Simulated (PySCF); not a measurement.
**NMR shielding calculation of B$_{14}$P$_{14}$H$_{14}$**

System: B$_{14}$P$_{14}$H$_{14}$.
Method: GIAO OPBE/pcSseg-1 NMR shielding, non-relativistic, gas phase (PySCF 2.14.0).

The geometry comes from this level: GFN2-xTB. Figures and captions count atoms from 1; the log counts them from 0 in places.

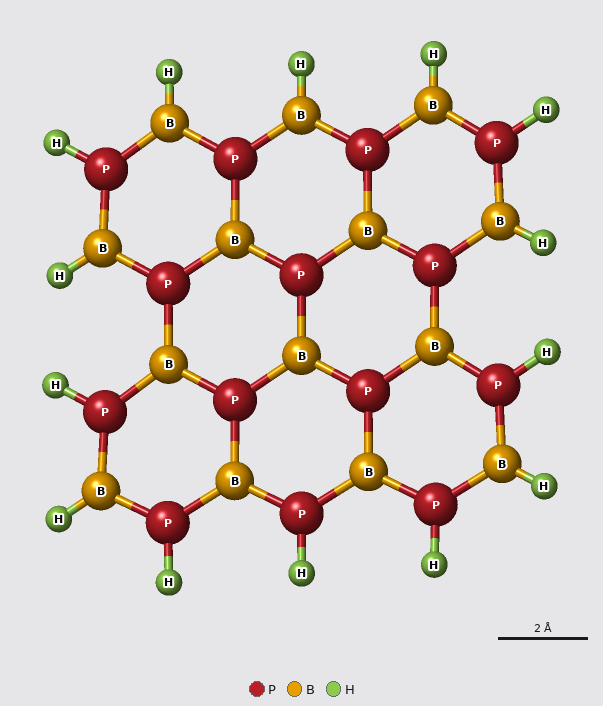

*The structure as given in the input (ball-and-stick view, seen at a tilt).*

## Input file
```
{"job": {"kind": "nmr", "basis": "pcSseg-1", "pop": false, "xc": "OPBE"}, "charge": 0, "multiplicity": 1}
P      0.000071     0.928392    -0.002036
B     -1.600798     1.851253    -0.001785
P     -3.209193     0.942009    -0.001751
B     -3.202542    -0.914488    -0.000248
P     -1.603777    -1.838553     0.000915
B     -0.000060    -0.917858    -0.000984
P      4.701343     3.666479    -0.003407
B      3.174098     4.630640     0.000982
P      1.590508     3.705690     0.000228
B      1.600724     1.851175    -0.001201
P      3.209414     0.942502    -0.001618
B      4.788716     1.859076    -0.001307
P     -4.736382    -1.907827     0.008628
B     -4.831249    -3.716422    -0.000845
P     -3.227766    -4.551465     0.002221
B     -1.612365    -3.692135     0.001010
P      1.603810    -1.838338     0.001536
B      3.202470    -0.914124    -0.000695
P      4.736253    -1.907558     0.008935
B      1.612216    -3.692012    -0.000000
P      3.227620    -4.551273     0.009278
B      4.831151    -3.716191    -0.003611
B     -0.000102     4.603722     0.000470
P     -1.590828     3.705665    -0.001125
P     -0.000053    -4.546726     0.001275
B     -3.174694     4.630163     0.000858
P     -4.701785     3.665602    -0.001355
B     -4.788804     1.858163     0.001106
H      5.893109     4.353253    -0.000536
H      3.185173     5.801455     0.002887
H      5.818204     1.298358    -0.001084
H     -5.923526    -1.217362    -0.003287
H     -5.845105    -4.296447    -0.002296
H     -3.193691    -5.925744     0.000996
H      5.923432    -1.217091    -0.005818
H      3.193309    -5.925449    -0.005356
H      5.845011    -4.296347    -0.005834
H     -0.000176     5.777269     0.001126
H      0.000074    -5.921030     0.000996
H     -3.185992     5.801044     0.002246
H     -5.893736     4.352109     0.004127
H     -5.818254     1.297338     0.002980
```

The first line tells a small driver script what to run in PySCF; the rest is the geometry in Å.

Run as:
```bash
OMP_NUM_THREADS=2 python <driver script> task.json out
```

## Log
```
start: PBE on a coarse grid of 44256 points
cycle   1  E = -5132.2150750209  dE =  4.780e+00  |g| = 8.546e-01  |ddm| = 7.765e+00
cycle   2  E = -5131.9103714112  dE =  3.047e-01  |g| = 1.218e+00  |ddm| = 2.866e+00
cycle   3  E = -5132.4517357714  dE = -5.414e-01  |g| = 2.186e-01  |ddm| = 2.104e+00
cycle   4  E = -5132.4603401646  dE = -8.604e-03  |g| = 1.649e-01  |ddm| = 6.238e-01
cycle   5  E = -5132.4703657602  dE = -1.003e-02  |g| = 5.388e-02  |ddm| = 3.276e-01
cycle   6  E = -5132.4712677915  dE = -9.020e-04  |g| = 1.995e-02  |ddm| = 1.080e-01
cycle   7  E = -5132.4713628455  dE = -9.505e-05  |g| = 1.092e-02  |ddm| = 4.492e-02
cycle   8  E = -5132.4714105185  dE = -4.767e-05  |g| = 3.215e-03  |ddm| = 2.184e-02
final grid: 362243 points
cycle   9  E = -5134.7588962759  dE = -4.375e-02  |g| = 1.365e-01  |ddm| = 1.401e+00
cycle  10  E = -5134.7543257742  dE =  4.571e-03  |g| = 1.588e-01  |ddm| = 3.767e-01
cycle  11  E = -5134.7599412373  dE = -5.615e-03  |g| = 6.972e-02  |ddm| = 3.179e-01
cycle  12  E = -5134.7618035624  dE = -1.862e-03  |g| = 2.448e-02  |ddm| = 1.509e-01
cycle  13  E = -5134.7620212721  dE = -2.177e-04  |g| = 6.023e-03  |ddm| = 4.548e-02
cycle  14  E = -5134.7620386522  dE = -1.738e-05  |g| = 2.463e-03  |ddm| = 1.461e-02
cycle  15  E = -5134.7620381217  dE =  5.306e-07  |g| = 1.151e-03  |ddm| = 5.542e-03
cycle  16  E = -5134.7620411593  dE = -3.038e-06  |g| = 4.287e-04  |ddm| = 2.325e-03
cycle  17  E = -5134.7620363834  dE =  4.776e-06  |g| = 1.172e-04  |ddm| = 8.696e-04
cycle  18  E = -5134.7620391064  dE = -2.723e-06  |g| = 3.947e-05  |ddm| = 2.576e-04
converged SCF energy = -5134.7620391064

GIAO shielding tensors (ppm)
atom      isotropic    diamagn.    paramagn.     s11        s22        s33       span
  0 P      318.875     977.962    -659.087    196.985    210.098    549.541    352.556
  1 B       78.669     199.340    -120.671     36.433     39.617    159.956    123.524
  2 P      311.512     975.670    -664.158    165.247    239.205    530.085    364.838
  3 B       76.141     193.541    -117.399     33.804     46.758    147.861    114.057
  4 P      308.215     975.695    -667.480    182.709    201.803    540.133    357.423
  5 B       79.317     196.361    -117.044     40.888     41.821    155.242    114.353
  6 P      333.720     971.032    -637.312    119.303    425.580    456.277    336.973
  7 B       64.431     193.725    -129.294      8.375     37.369    147.548    139.172
  8 P      286.578     975.069    -688.491    147.513    178.009    534.211    386.697
  9 B       78.673     199.337    -120.664     36.435     39.621    159.963    123.529
 10 P      311.523     975.672    -664.148    165.289    239.194    530.086    364.796
 11 B       69.001     195.533    -126.531     10.586     42.882    153.536    142.950
 12 P      364.847     972.943    -608.097    186.020    444.310    464.209    278.189
 13 B       73.462     199.539    -126.077     18.712     48.622    153.050    134.338
 14 P      370.471     971.233    -600.761    206.096    442.960    462.359    256.263
 15 B       78.843     194.325    -115.481     37.892     48.487    150.151    112.259
 16 P      308.186     975.696    -667.510    182.710    201.735    540.115    357.405
 17 B       76.136     193.524    -117.388     33.787     46.772    147.850    114.063
 18 P      364.828     972.939    -608.110    185.992    444.247    464.247    278.255
 19 B       78.829     194.321    -115.492     37.874     48.473    150.140    112.266
 20 P      370.462     971.234    -600.772    206.070    442.971    462.345    256.275
 21 B       73.446     199.544    -126.098     18.693     48.612    153.032    134.339
 22 B       59.553     192.734    -133.181      8.674     30.065    139.919    131.245
 23 P      286.587     975.070    -688.483    147.537    178.001    534.222    386.685
 24 P      401.745     972.454    -570.709    271.993    433.478    499.765    227.773
 25 B       64.430     193.724    -129.294      8.387     37.359    147.543    139.156
 26 P      333.696     971.030    -637.334    119.268    425.567    456.254    336.986
 27 B       68.989     195.534    -126.545     10.558     42.883    153.526    142.967
 28 H       24.793      27.963      -3.171     18.927     23.249     32.203     13.276
 29 H       23.624      27.275      -3.651     21.405     22.814     26.654      5.249
 30 H       23.558      30.742      -7.183     20.010     21.967     28.698      8.688
 31 H       24.677      32.169      -7.492     16.897     25.268     31.867     14.970
 32 H       24.453      26.640      -2.187     22.708     24.673     25.978      3.270
 33 H       25.472      29.488      -4.016     18.945     25.106     32.364     13.419
 34 H       24.677      32.165      -7.488     16.897     25.267     31.866     14.969
 35 H       25.472      29.489      -4.017     18.946     25.108     32.364     13.418
 36 H       24.452      26.640      -2.188     22.706     24.672     25.977      3.271
 37 H       23.199      28.703      -5.503     20.116     22.275     27.206      7.089
 38 H       25.710      32.251      -6.542     18.293     26.515     32.321     14.028
 39 H       23.624      27.273      -3.649     21.404     22.816     26.653      5.249
 40 H       24.792      27.961      -3.169     18.926     23.248     32.202     13.275
 41 H       23.557      30.744      -7.186     20.009     21.964     28.700      8.691
```

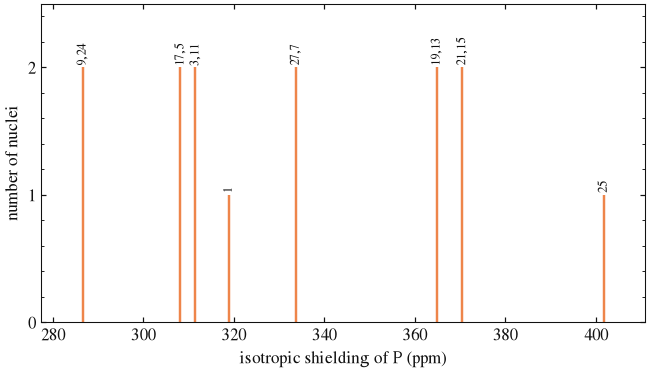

*Isotropic shieldings of the phosphorus nuclei in this fixed geometry, labelled by atom number; shielding grows to the right, so chemical shift grows to the left.*

The least shielded is P9 (286.6 ppm), the most shielded P25 (401.7 ppm).

## Key numbers

```csv
quantity,value
outcome,converged
total energy,−5134.762039 hartree
HOMO,−5.04 eV
LUMO,−3.55 eV
dipole moment,2.25 D
"isotropic shielding, P",286.6 to 401.7 ppm
"isotropic shielding, B",59.6 to 79.3 ppm
"isotropic shielding, H",23.2 to 25.7 ppm
hardware,"2 CPU threads, shared host"
wall time,90 s (CPU time 2.8 min)
peak memory,1.3 GiB
```

Hardware: 2 threads of Arm Neoverse N1. The machine was shared with other jobs.
